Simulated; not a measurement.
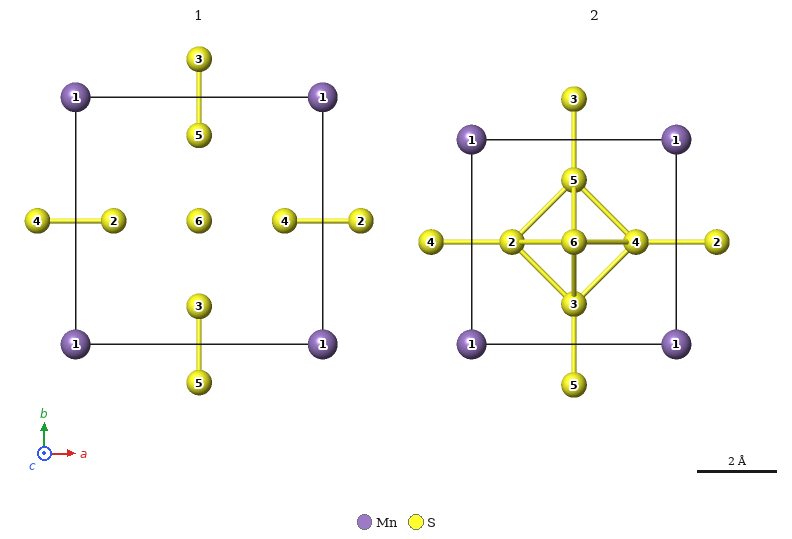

Two geometries of crystalline MnS$_{6}$ (a generated structure, set up in Pm-3m) (coarse preliminary run), drawn at one scale. One is the start of a relaxation, the other its converged end. A ball-and-stick model of the cell of the calculation, seen along the c axis.

All numbers below come from DFT PBE, scalar-relativistic, plane waves, PAW. (plane-wave cutoff 420 eV; k-point mesh 4 × 4 × 4; occupations gaussian; smearing width 0.1 eV; collinear spin; cell and atoms relaxed; force threshold 0.04 eV/Å; at most 70 steps)

**Which one is relaxed?**

Structure 1 is the relaxed one. The largest moves relative to the cell, 0.27 Å, are those of S atoms. Mn stays in place. Cell: a = b = c 5.237 → 6.319 Å (+20.7 %). Volume +75.7 %. Near-neighbour distances that change, for instance: S–S 2.240 → 3.091 Å, S–S 2.069 → 1.949 Å. Bonds break: S–S (2.24 → 3.09 Å). The space group stays Pm-3m (No. 221). After 8 accepted moves (10 points after the start) the energy has fallen by 1021 meV per atom. The largest force component goes from 5.1 to 0.002 eV/Å. The pressure goes from 26.26 to 0.06 GPa. The SCF was repeated twice at an unchanged geometry on a basis and grid sized afresh for the cell, which shifted the energy by 26.3 meV per atom at most. The run may lie on a higher electronic state than the lowest, so the end point isn't shown to be the ground-state structure.

The PBE cell relaxation behind this (7 atoms in its input) took 2.9 min of wall time on one thread of Arm Neoverse V1, with a peak memory of 0.6 GiB. Launch command: `dft run input.yaml --threads 1 --pin off --max-ram 2048MiB --backend cpu --events-out ev --progress --plain --runs-dir out`. The host was shared, and the program was a development build.
